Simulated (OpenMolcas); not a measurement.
# Single-point calculation of AlH$_{3}$

AlH$_{3}$, computed with CASSCF/3-21G (OpenMolcas 26.06).

The geometry comes from this level: GFN2-xTB.

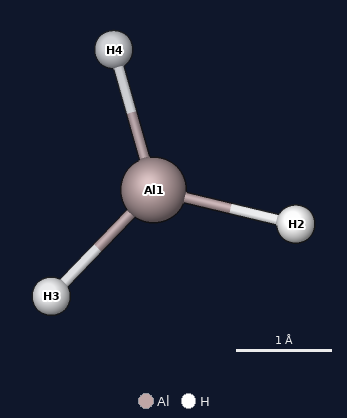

*The structure (ball-and-stick view, seen on its broad side; atoms are numbered from 1 in the order of the input). Sticks mark near contacts.*

**Input**
```
&gateway
  baslib=$CurrDir
  coord
  4
  angstrom
  Al      -0.000010      -0.000020       0.000020
  H        1.552650      -0.030520       0.014610
  H       -0.749810       1.359840      -0.019120
  H       -0.802830      -1.329300       0.004480
  basis=3-21G
  group=NoSym

&seward

&rasscf
  fileorb=$CurrDir/step1.ScfOrb
  spin=1
  nactel=6 0 0
  inactive=5
  ras2=7
  orblisting=Nothing
  orbappear=Compact
```

Run as:
```bash
export MOLCAS_MEM=1860
pymolcas step2.input > step2.log
```

**The program's output**
```
--- Start Module: gateway ---

                                              &GATEWAY

                       available to each process: 1.9 GB of memory, 1 thread

 Basis Set     1 Label: AL.3-21G
 Basis set is read from library:.
 basistype.tbl is not found

 Basis Set     2 Label: H.3-21G
 Basis set is read from library:.
 basistype.tbl is not found

++    Symmetry information:
      ---------------------

                    Character Table for C1

                             E
                    a        1  x, y, xy, Rz, z, xz, Ry, yz, Rx, I
--

++    Basis set information:
      ----------------------

      Basis set label: AL.3-21G.........

      Electronic valence basis set:
      ------------------
      Associated Effective Charge  13.000000 au
      Associated Actual Charge     13.000000 au
      Nuclear Model: Point charge

      Shell  nPrim  nBasis  Cartesian Spherical Contaminant
         s       9       4        X
         p       6       3        X

      Basis set label: H.3-21G.........

      Electronic valence basis set:
      ------------------
      Associated Effective Charge   1.000000 au
      Associated Actual Charge      1.000000 au
      Nuclear Model: Point charge

      Shell  nPrim  nBasis  Cartesian Spherical Contaminant
         s       3       2        X
--

++    Molecular structure info:
      -------------------------

                    ************************************************
                    **** Cartesian Coordinates / bohr, angstrom ****
                    ************************************************

     Center  Label                x              y              z                     x              y              z
        1      AL1             -0.000019      -0.000038       0.000038             -0.000010      -0.000020       0.000020
        2      H2               2.934083      -0.057674       0.027609              1.552650      -0.030520       0.014610
        3      H3              -1.416936       2.569725      -0.036132             -0.749810       1.359840      -0.019120
        4      H4              -1.517129      -2.512013       0.008466             -0.802830      -1.329300       0.004480

                    ***************************************
                    *    InterNuclear Distances / bohr    *
                    ***************************************

               1 AL1           2 H2            3 H3            4 H4
    1 AL1      0.000000
    2 H2       2.934798        0.000000
    3 H3       2.934730        5.083174        0.000000
    4 H4       2.934572        5.083054        5.082921        0.000000

                    *******************************************
                    *    InterNuclear Distances / angstrom    *
                    *******************************************

               1 AL1           2 H2            3 H3            4 H4
    1 AL1      0.000000
    2 H2       1.553028        0.000000
    3 H3       1.552992        2.689900        0.000000
    4 H4       1.552909        2.689836        2.689766        0.000000

                    **************************************
                    *    Valence Bond Angles / degree    *
                    **************************************
                          Atom centers                 Phi
                      2 H2       1 AL1      3 H3       120.00
                      2 H2       1 AL1      4 H4       120.00
                      3 H3       1 AL1      4 H4       120.00
--

            Nuclear Potential Energy             13.87945964 au

--- Stop Module: gateway /rc=_RC_ALL_IS_WELL_ ---

--- Start Module: seward ---

                                              &SEWARD

                       available to each process: 1.9 GB of memory, 1 thread

               SEWARD will generate:
                  Multipole Moment integrals up to order  2
                  Kinetic Energy integrals
                  Nuclear Attraction integrals (point charge)
                  One-Electron Hamiltonian integrals
                  Velocity integrals
                  Orbital angular momentum around ( -0.0000  -0.0000   0.0000 )
                  Velocity quadrupole around ( -0.0000  -0.0000   0.0000 )
                  Two-Electron Repulsion integrals

                   Integrals are discarded if absolute value <: 1.00E-14
                   Integral cutoff threshold is set to       <: 1.00E-16

            Nuclear Potential Energy             13.87945964 au

      Basis set specifications :
      Symmetry species         a
      Basis functions           19

--- Stop Module: seward /rc=_RC_ALL_IS_WELL_ ---

--- Start Module: rasscf ---

                                              &RASSCF

                       available to each process: 1.9 GB of memory, 1 thread

      Header of the ONEINT file:
      --------------------------

      OrdInt status: non-squared

      Cartesian coordinates in angstrom:
      -----------------------------------------------------
      No.  Label        X            Y            Z
      -----------------------------------------------------
       1   AL1       -0.00001000  -0.00002000   0.00002000
       2   H2         1.55265000  -0.03052000   0.01461000
       3   H3        -0.74981000   1.35984000  -0.01912000
       4   H4        -0.80283000  -1.32930000   0.00448000
      -----------------------------------------------------
      Nuclear repulsion energy =   13.87945964

++    Wave function specifications:
      -----------------------------

      Number of closed shell electrons          10
      Number of electrons in active shells       6
      Max number of holes in RAS1 space          0
      Max nr of electrons in RAS3 space          0
      Number of inactive orbitals                5
      Number of active orbitals                  7
      Number of secondary orbitals               7
      Spin quantum number                      0.0
      State symmetry                             1
--

++    Orbital specifications:
      -----------------------

      Symmetry species                           1
                                                 a
      Frozen orbitals                            0
      Inactive orbitals                          5
      Active orbitals                            7
      RAS1 orbitals                              0
      RAS2 orbitals                              7
      RAS3 orbitals                              0
      Secondary orbitals                         7
      Deleted orbitals                           0
      Number of basis functions                 19
--

++    CI expansion specifications:
      ----------------------------

      Number of CSFs                           490
      Number of spin combinations              630
      Number of determinants                  1225
      Number of root(s) required                 1
      Root chosen for geometry opt.              1
      CI root used                               1

      highest root included in the CI            1
      max. size of the explicit Hamiltonian    200
--

++    Optimization specifications:
      ----------------------------

      RASSCF algorithm: Conventional
      Maximum number of macro iterations       200
      Maximum number of SX iterations          100
      Threshold for RASSCF energy            1.000E-08
      Threshold for max MO rotation          1.000E-01
      Threshold for max BLB element          1.000E-04
      Level shift parameter                  5.000E-01
      Make Quasi-Newton update
--

      The MO-coefficients are taken from the file:
      step1.ScfOrb
      Title: SCF orbitals

      Total molecular charge    0.00

      ************************************************************************************************************************
      *                                            Wave function control section                                             *
      ************************************************************************************************************************

                                         RASSCF iterations: Energy and convergence statistics
                                         ----------------------------------------------------

          iter iter root      energy       change     param      element    value   shift minimum  type update hh:mm:ss
 Nr of preliminary CI iterations:   2
        1   1   18    1  -242.29166010    0.00E+00   4.22E-01*  12  17 1  7.80E-03*  0.00   0.00    SX    NO    0:00:00
        2   4    7    1  -242.32364307   -3.20E-02*  9.77E-02    7  19 1 -1.65E-02*  0.00   0.00    SX    NO    0:00:00
        3   3    6    1  -242.32714240   -3.50E-03* -4.48E-02    6  13 1  4.05E-03*  0.00   0.00    SX    NO    0:00:00
        4   3    6    1  -242.32778339   -6.41E-04* -2.28E-02    6  13 1  2.01E-03*  0.00   0.00    SX    NO    0:00:00
        5   3    6    1  -242.32793840   -1.55E-04* -2.31E-02    8  18 1 -1.09E-03*  0.00   2.13    LS   YES    0:00:00
        6   3    6    1  -242.32799770   -5.93E-05* -6.16E-03    8  18 1 -1.57E-03*  0.00   1.12    QN   YES    0:00:00
        7   3    6    1  -242.32800641   -8.71E-06* -4.74E-03    7  19 1  6.01E-04*  0.00   1.78    LS   YES    0:00:00
        8   3    5    1  -242.32800849   -2.07E-06*  2.17E-03    8  18 1  1.49E-04*  0.00   1.01    QN   YES    0:00:00
        9   4    5    1  -242.32800926   -7.76E-07*  9.67E-04    8  18 1  1.89E-04*  0.00   1.45    LS   YES    0:00:00
       10   3    5    1  -242.32800934   -8.28E-08*  4.72E-04    8  18 1  2.06E-04*  0.00   1.01    QN   YES    0:00:00
       11   3    5    1  -242.32800943   -8.34E-08*  2.93E-04    8  18 1  8.17E-05   0.00   1.62    LS   YES    0:00:00
       12   3    4    1  -242.32800944   -1.43E-08*  5.02E-05    6  17 1 -2.38E-05   0.00   1.00    QN   YES    0:00:00
       13   1    3    1  -242.32800944   -8.84E-10   2.76E-05    6  17 1 -5.30E-06   0.00   1.33    QN   YES    0:00:00
      Convergence after 13 iterations
       14   1    3    1  -242.32800944   -7.50E-11   2.76E-05    6  17 1  7.12E-07   0.00   1.33    QN   YES    0:00:00

      ************************************************************************************************************************
                                                      Wave function printout:
                       occupation of active orbitals, and spin coupling of open shells (u,d: Spin up or down)
      ************************************************************************************************************************

      Note: transformation to natural orbitals
      has been made, which may change the order of the CSFs.

      printout of CI-coefficients larger than  0.05 for root  1
      energy=    -242.328009
      conf/sym  1111111     Coeff  Weight
             1  2220000   0.98148 0.96330
            19  2200020  -0.05144 0.00265
            23  2200002  -0.05887 0.00347
            32  2ud00ud   0.05496 0.00302
            42  u2d00ud  -0.06747 0.00455
            46  2020200  -0.05144 0.00265
            53  2020002  -0.05884 0.00346
            61  ud20u0d  -0.06749 0.00456
            64  0222000  -0.05077 0.00258

      Natural orbitals and occupation numbers for root  1
      sym 1:   1.979508   1.973018   1.973015   0.005607   0.017832   0.017833   0.033187

      ************************************************************************************************************************
      *                                                    Final results                                                     *
      ************************************************************************************************************************

++    Final optimization conditions:
      ------------------------------

      Average CI energy                            -242.32800944
      RASSCF energy for state  1                   -242.32800944
      Super-CI energy                                -0.00000000
      RASSCF energy change                            0.00000000
      Max change in MO coefficients               6.777E-05
      Max non-diagonal density matrix element     2.758E-05
      Maximum BLB matrix element                  7.119E-07
      (orbital pair   6,  17 in symmetry   1)
      Norm of electronic gradient            1.708E-06
--

      Final state energy(ies):
      ------------------------

::    RASSCF root number  1 Total energy:   -242.32800944
      Von Neumann Entropy (Root   1) =  0.29669

      Mulliken population analysis for root number:  1
      -----------------------------------------------

++    Molecular charges:
      ------------------

      Mulliken charges per centre
      ---------------------------

                AL1     H2      H3      H4
      Total   12.3135  1.2288  1.2288  1.2289

      N-E      0.6865 -0.2288 -0.2288 -0.2289

      Total electronic charge=   16.000000

      Total            charge=   -0.000000
--

      Expectation values of various properties for root number:  1
      -----------------------------------------------------------

++    Molecular properties:
      ---------------------

      Charge (e):
                      =   -0.0000
      Dipole Moment (debye):
      Origin of the operator (angstrom)=   -0.0000   -0.0000    0.0000
                   X= -6.2657E-05               Y= -1.4182E-04               Z=  1.5130E-04           Total=  2.1663E-04
      Quadrupole Moment (debye*angstrom):
      Origin of the operator (angstrom)=   -0.0000   -0.0000    0.0000
                  XX= -1.8706E+01              XY= -4.8519E-04              XZ= -6.6017E-02              YY= -1.8705E+01
                  YZ=  6.4001E-02              ZZ= -1.1562E+01
      In traceless form (debye*angstrom)
                  XX= -3.5721E+00              XY= -7.2779E-04              XZ= -9.9026E-02              YY= -3.5717E+00
                  YZ=  9.6002E-02              ZZ=  7.1438E+00
--

      Average orbitals are written to the RASORB file
      Natural orbitals for root   1 are written to the RASORB.1 file
      Spin density orbitals for root   1 are written to the SPDORB.1 file

--- Stop Module: rasscf /rc=_RC_ALL_IS_WELL_ ---

.##################.
.# Happy landing! #.
.##################.

    Timing: Wall=1.89 User=1.45 System=0.43
```

**Summary**

```csv
quantity,value
outcome,converged
total energy,−242.328009 hartree
CASSCF energy,−242.328009 hartree
basis functions,19
hardware,"1 thread of Arm Neoverse V1, 24 GiB of memory available, shared host"
wall time,2.2 s
peak memory,0.37 GiB
```

**Notes**

Also noted for this run: an active orbital turned away from the chosen space.
